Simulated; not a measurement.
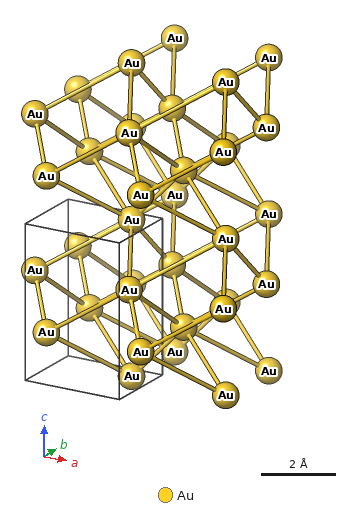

This is the input geometry for a relaxation of crystalline Au (built on the trigonal selenium_152 type) (coarse preliminary run). A ball-and-stick model of the cell of the calculation, repeated 2 × 2 × 2 with one cell outlined, seen slightly off an axis.

Case: trigonal selenium type (P3_121, No. 152).

Theory: DFT r2SCAN, scalar-relativistic, plane waves, PAW.

Input
```yaml
crystal:
  lattice:
    - [3.8375023409, 0.0, 0.0]
    - [-1.9187511705, 3.3233745143, 0.0]
    - [0.0, 0.0, 4.3537748656]
  atoms:
    - { symbol: Au, position: [0.2254, 0.0, 0.3333333333] }
    - { symbol: Au, position: [0.0, 0.2254, 0.6666666667] }
    - { symbol: Au, position: [0.7746, 0.7746, 0.0] }
basis:
  ecutwfc: 500
kpoints:
  mp_grid: { grid: [6, 6, 4] }
hamiltonian:
  xc: r2scan
scf:
  occupations: { method: gaussian, width: 0.1 }
  lower_state_search: "off"
output:
  forces: true
  stress: true
  eigenvalues: true
relax:
  adjacent_minimum: "off"
  f_tol: 0.04
  max_steps: 70
  cell: { stress_tol: 0.4 }
```

> Where does the relaxation end?

The largest moves relative to the cell, 0.49 Å, are those of Au1, Au2 and Au3. Au3 goes along [−1 −1 0]. Cell: a = b 3.838 → 4.541 Å (+18.3 %), c 4.354 → 2.993 Å (−31.3 %). Volume −3.8 %. Some distances before and after: Au1–Au1 4.354 → 2.993 Å, Au1–Au2 2.086 → 2.805 Å, Au1–Au2 (another image) 3.020 → 2.805 Å. Among the angles between lasting bonds that change: Au2–Au1–Au3 103.1° → 71.9°, Au2–Au1–Au2 78.9° → 108.1°, Au2–Au1–Au3 99.0° → 71.9°. The space group (tolerance 0.01 Å) goes from P3_121 (No. 152) to R-3m (No. 166). After 10 accepted moves (11 points after the start) the energy has fallen by 9.908 eV per cell of the calculation. The largest force component goes from 21 to 0.0017 eV/Å. The pressure goes from 95.60 to 0.11 GPa. The SCF was repeated once at an unchanged geometry on a basis and grid sized afresh for the cell, which shifted the energy by 9.0 meV per cell of the calculation at most. The run took about 70 core-seconds on a shared host.

Step by step:

| step | E − E(0), meV/atom | largest force component, eV/Å | pressure, GPa | volume, Å³/atom | note |
| --- | --- | --- | --- | --- | --- |
| 0 | 0.00 | 20.7480 | 95.60 | 18.509 |  |
| 1 | -2713.66 | 5.0829 | 17.00 | 19.736 |  |
| 2 | -3050.97 | 2.2945 | 7.13 | 19.567 |  |
| 3 | -3181.95 | 0.5577 | 3.22 | 19.327 |  |
| 4 | -3224.44 | 0.0615 | 1.47 | 19.161 |  |
| 5 | -3250.02 | 0.2237 | 0.44 | 18.906 |  |
| 6 | -3264.77 | 0.3606 | -0.51 | 18.611 |  |
| 7 | -3286.23 | 0.3957 | 0.30 | 18.173 |  |
| 8 | -3297.23 | 0.2231 | 0.87 | 17.766 |  |
| 9 | -3297.71 | 0.0137 | -2.13 | 18.079 |  |
| 10 | -3299.73 | 0.0017 | 0.07 | 17.813 |  |
| 11 | -3302.74 | 0.0017 | 0.11 | 17.813 | same geometry, new basis |

Final geometry:

```xyz
3
Lattice="4.5408 0.0000 0.0000 -2.2704 3.9324 0.0000 0.0000 0.0000 2.9927" Properties=species:S:1:pos:R:3 pbc="T T T"
Au    1.5138    0.0000    0.9976
Au   -0.7569    1.3109    1.9952
Au    1.5135    2.6215    2.9927
```

After the run, drawn alike:

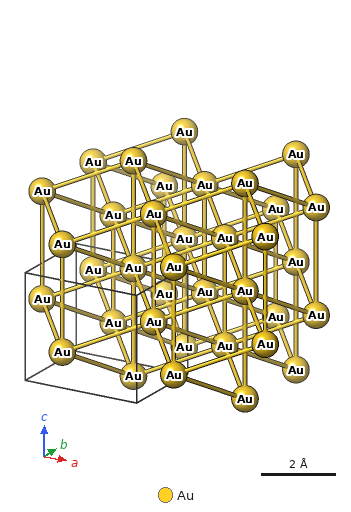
